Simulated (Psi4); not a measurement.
# AlH2F (SMILES [H][Al]([H])[F]): PBE/def2-TZVPP

What is the vertical singlet–triplet gap of AlH2F at PBE/def2-TZVPP? 

The results are computed with Psi4 1.11.

## 1. The system as given

AlH2F: 4 atoms, total charge 0, spin state singlet. SMILES: `[H][Al]([H])[F]`. Geometry: a GFN2-xTB relaxation, a rough one for these elements and not checked as a minimum.

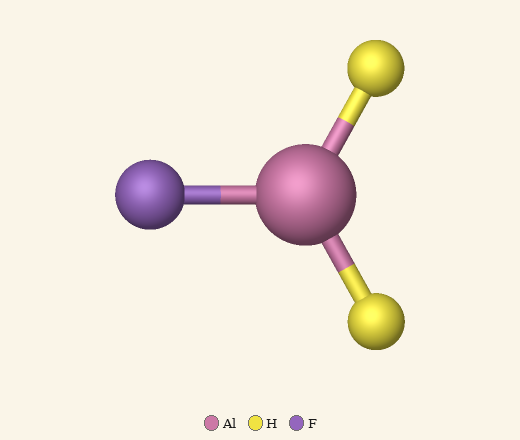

Viewed from a chosen angle; aluminium pink, hydrogen yellow, fluorine purple.

## 2. A single-point energy at PBE/def2-TZVPP

The input, alfh2.xyz:

```xyz
4
AlFH2
Al     0.019600     0.032680     0.000940
H      1.546910    -0.017870     0.014080
H     -0.738990     1.358820    -0.019420
F     -0.827520    -1.373630     0.004400
```

The input, job.py:

```python
import psi4

psi4.set_memory(1600000000)
psi4.set_num_threads(1)
psi4.set_output_file('alfh2.out', False)

with open('alfh2.xyz') as f:
    atoms = ''.join(f.readlines()[2:])
molecule = psi4.geometry('0 1\n' + atoms + 'symmetry c1\nno_reorient\nno_com')

psi4.set_options(dict(puream=True, e_convergence=1e-09, d_convergence=1e-08, scf_type='pk', dft_radial_points=99, dft_spherical_points=590))

e_tot, wfn = psi4.energy('pbe/def2-TZVPP', molecule=molecule, return_wfn=True)
psi4.oeprop(wfn, 'LOWDIN_CHARGES', 'QUADRUPOLE', 'WIBERG_LOWDIN_INDICES')
print(f'total energy {e_tot:.8f} hartree = {e_tot * 27.211386:.5f} eV')
```

Command:

```bash
python job.py
```

alfh2.out:

```text
[...]
  Running in c1 symmetry.
[...]
  Nuclear repulsion =   50.398213572615205
[...]
  Multiplicity = 1
[...]
  Nalpha       = 12
  Nbeta        = 12
[...]
    Number of basis functions: 101
[...]
   @RKS iter   1:  -343.22590430225551   -3.77133e-01   5.73503e-03 DIIS/ADIIS
[...]
   @RKS iter  10:  -343.34012172402788   -1.47793e-12   1.82201e-09 DIIS
[...]
    Orbital Energies [Eh]
    ---------------------
    Doubly Occupied:
       1A    -55.380600     2A    -24.222938     3A     -3.943175
       4A     -2.551372     5A     -2.543183     6A     -2.540677
       7A     -1.046431     8A     -0.414108     9A     -0.354925
      10A     -0.353795    11A     -0.341372    12A     -0.273698
[...]
  @RKS Final Energy:  -343.34012172402788
   => Energetics <=
    Nuclear Repulsion Energy =             50.3982135726152052
    One-Electron Energy =                -578.4557087698831310
    Two-Electron Energy =                 214.3866965197923662
    DFT Exchange-Correlation Energy =     -29.6693230465523641
    Empirical Dispersion Energy =           0.0000000000000000
    VV10 Nonlocal Energy =                  0.0000000000000000
    Total Energy =                       -343.3401217240278811
[...]
 Multipole Moments:
 ------------------------------------------------------------------------------------
     Multipole            Electronic (a.u.)      Nuclear  (a.u.)        Total (a.u.)
 ------------------------------------------------------------------------------------
 L = 1.  Multiply by 2.5417464519 to convert [e a0] to [Debye]
 Dipole X            :         12.2945641          -12.0658257            0.2287383
 Dipole Y            :         20.4053014          -20.0252010            0.3801005
 Dipole Z            :         -0.0862871            0.0878345            0.0015474
 Magnitude           :                                                    0.4436214
 L = 2.  Multiply by 1.3450342976 to convert [e a0^2] to [Debye ang]
 Quadrupole XX       :        -48.4600360           32.5221695          -15.9378665
 Quadrupole XY       :        -33.5114337           32.8783863           -0.6330474
[...]
```

On the terminal:

```text
total energy -343.34012172 hartree = -9342.76058 eV
```

Wall time 11 s (1 thread of Intel Xeon 6975P-C (Granite Rapids), shared host); peak memory 0.69 GiB.

## 3. The triplet: energy and gradient at UPBE/def2-TZVPP

The input, input.in:

```
memory 1600 MB

molecule mol {
  0 3
  Al
  H 1 R2
  H 1 R3 2 A3
  F 1 R4 3 A4 2 D4

  R2 = 1.528203
  R3 = 1.527914
  A3 = 121.66971
  R4 = 1.641747
  A4 = 119.16461
  D4 = -179.82005
  symmetry c1
}

set basis def2-TZVPP
set reference uks
set puream true
set e_convergence 1e-09
set d_convergence 1e-08
set scf_type pk
set dft_radial_points 99
set dft_spherical_points 590
set maxiter 200

E, wfn = gradient('pbe', return_wfn=True)
oeprop(wfn, 'WIBERG_LOWDIN_INDICES', 'MAYER_INDICES', 'LOWDIN_CHARGES')
```

Command:

```bash
psi4 input.in input.out -n 1
```

input.out:

```text
[...]
  Running in c1 symmetry.
[...]
  Nuclear repulsion =   50.398203909570448
[...]
  Multiplicity = 3
[...]
  Nalpha       = 13
  Nbeta        = 11
[...]
    Number of basis functions: 101
[...]
   @UKS iter   1:  -343.04710173328067   -1.98330e-01   5.67912e-03 ADIIS/DIIS
[...]
   @UKS iter  13:  -343.15303146680230   -3.97904e-12   2.72430e-09 DIIS
[...]
   @S^2 Observed:                2.003044682E+00
[...]
    Orbital Energies [Eh]
    ---------------------
    Alpha Occupied:
       1A    -55.393507     2A    -24.244444     3A     -3.958001
       4A     -2.561928     5A     -2.560314     6A     -2.558333
       7A     -1.066051     8A     -0.458306     9A     -0.392357
      10A     -0.391570    11A     -0.368224    12A     -0.356078
      13A     -0.116447
    Alpha Virtual:
      14A     -0.060427    15A     -0.024800    16A      0.047107
      17A      0.068994    18A      0.077072    19A      0.121050
      20A      0.146211    21A      0.146332    22A      0.165110
      23A      0.211232    24A      0.248131    25A      0.278065
[...]
  @UKS Final Energy:  -343.15303146680230
   => Energetics <=
    Nuclear Repulsion Energy =             50.3982039095704479
    One-Electron Energy =                -577.8258611731503152
    Two-Electron Energy =                 213.8541194140659627
    DFT Exchange-Correlation Energy =     -29.5794936172884668
    Empirical Dispersion Energy =           0.0000000000000000
    VV10 Nonlocal Energy =                  0.0000000000000000
    Total Energy =                       -343.1530314668023038
[...]
 Multipole Moments:
 ------------------------------------------------------------------------------------
     Multipole            Electronic (a.u.)      Nuclear  (a.u.)        Total (a.u.)
 ------------------------------------------------------------------------------------
 L = 1.  Multiply by 2.5417464519 to convert [e a0] to [Debye]
 Dipole X            :          0.0073894           -0.0042549            0.0031345
 Dipole Y            :         -2.0270347            2.5737123            0.5466776
 Dipole Z            :         -1.1312170            1.4366289            0.3054120
 Magnitude           :                                                    0.6262130
[...]
  -Total Gradient:
     Atom            X                  Y                   Z
    ------   -----------------  -----------------  -----------------
       1        0.000350781510     0.015438277730     0.008549872475
       2       -0.000099374525    -0.004999703912    -0.032262630318
       3       -0.000099378457    -0.030148769083     0.012717406396
       4       -0.000152111473     0.019714249758     0.010997606090
[...]
```

Run time: 22 s. Hardware: 1 thread of Intel Xeon 6975P-C (Granite Rapids), shared host; peak memory 0.69 GiB.

## 4. Summary of results

Level: PBE/def2-TZVPP.

| quantity | value |
| --- | --- |
| singlet: total energy | -343.34012 Eh |
| singlet: dipole moment | 1.13 D |
| singlet: HOMO energy | -7.45 eV |
| singlet: LUMO energy | -2.10 eV |
| singlet: HOMO–LUMO gap | 5.35 eV |
| triplet: total energy | -343.15303 Eh |
| triplet: dipole moment | 1.59 D |
| triplet: HOMO energy (highest over α and β) | -3.17 eV |
| triplet: ⟨S²⟩ | 2.003 |
| triplet: largest force on an atom | 1.683 eV/Å |
| vertical energy of the triplet above the singlet | 5.091 eV |

**Reading.** At this shape the triplet lies 5.09 eV (491 kJ/mol) above the singlet.
